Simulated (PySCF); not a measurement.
```yaml
atoms:
  - { symbol: Ga, position_ang: [0.0031, -0.0028, -0.4129] }
  - { symbol: N, position_ang: [-0.0291, 0.0072, 1.7703] }
  - { symbol: H, position_ang: [0.1561, -0.9243, 2.1409] }
  - { symbol: H, position_ang: [-0.9359, 0.3079, 2.1248] }
  - { symbol: H, position_ang: [0.6769, 0.6380, 2.1481] }
  - { symbol: C, position_ang: [1.9895, -0.0311, -0.6677] }
  - { symbol: C, position_ang: [2.6994, -1.2274, -0.0400] }
  - { symbol: H, position_ang: [2.4208, 0.9127, -0.2868] }
  - { symbol: H, position_ang: [2.1857, -0.0135, -1.7547] }
  - { symbol: H, position_ang: [3.7915, -1.2219, -0.2040] }
  - { symbol: H, position_ang: [2.5533, -1.2721, 1.0546] }
  - { symbol: H, position_ang: [2.3203, -2.1818, -0.4413] }
  - { symbol: C, position_ang: [-0.9615, 1.7249, -0.7190] }
  - { symbol: C, position_ang: [-0.2979, 2.9485, -0.0932] }
  - { symbol: H, position_ang: [-2.0026, 1.6297, -0.3594] }
  - { symbol: H, position_ang: [-1.0525, 1.8719, -1.8100] }
  - { symbol: H, position_ang: [-0.8495, 3.8869, -0.2797] }
  - { symbol: H, position_ang: [-0.2063, 2.8589, 1.0045] }
  - { symbol: H, position_ang: [0.7250, 3.0972, -0.4771] }
  - { symbol: C, position_ang: [-1.0120, -1.7041, -0.7038] }
  - { symbol: C, position_ang: [-2.4159, -1.7192, -0.1041] }
  - { symbol: H, position_ang: [-0.4227, -2.5567, -0.3197] }
  - { symbol: H, position_ang: [-1.0754, -1.8716, -1.7940] }
  - { symbol: H, position_ang: [-2.9601, -2.6618, -0.2910] }
  - { symbol: H, position_ang: [-2.4025, -1.5852, 0.9929] }
  - { symbol: H, position_ang: [-3.0393, -0.9043, -0.5077] }
```

Geometry: PBE0-D3(BJ)/def2-SVP.

Method: PBE0/def2-SVPD, SCF density, gas phase (PySCF 2.14.0).

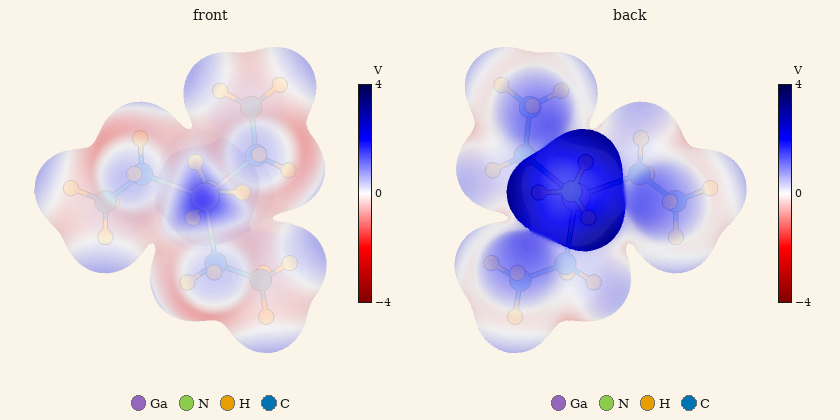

C6H18GaN. The molecular electrostatic potential painted on the density surface at 0.004 e/bohr³, seen from the front and from behind; red is negative and blue positive.

> Which sites attract a positive test charge, and which a negative one?

A positive charge is drawn to the negative regions and a negative charge to the positive ones. The most negative region (about −0.6 V, or −14 kcal/mol for a unit charge) lies over C6, C13 and C20, the most positive (about +3.1 V, or +71 kcal/mol for a unit charge) over H3, H4 and H5.

> How polar is the molecule by this calculation?

Its dipole moment is 3.80 D.

Run time: the TDDFT PBE0/def2-SVPD run behind this (26 atoms in its input) took 2 min of wall time on 2 threads of Intel Xeon Platinum 8259CL, with a peak memory of 2 GiB. The host was shared with other jobs, which can slow a run.
